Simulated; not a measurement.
# Sr on the Hf(0001) surface

Sr atoms on one face of a Hf(0001) slab of four planes, one for every four atoms of the outermost plane. The atoms were relaxed with PBEsol. Deeper planes are drawn paler.

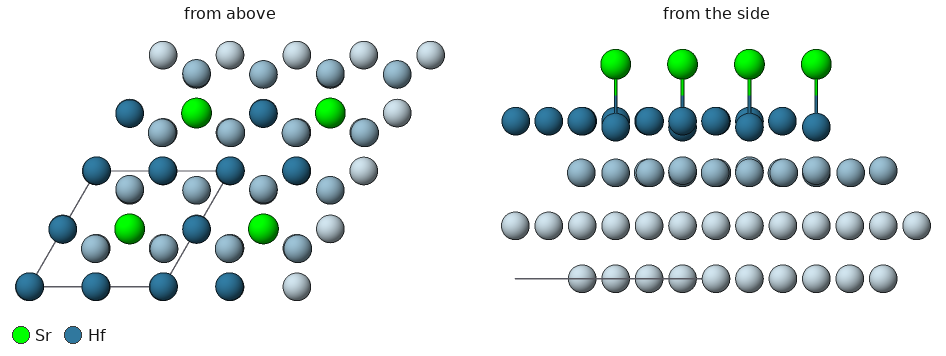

Each Sr sits on top of one atom, 2.79 Å above the outermost plane of Hf, with Sr–Hf distances of 3.01 Å. Whether another site would be lower in energy isn't told by this run.

Run time: 13 min on 4 threads of Arm Neoverse V1, shared host (relaxation of atoms and DOS, PBEsol, SrHf16, 17 atoms, k-mesh 6×6×1, cutoff 420 eV).
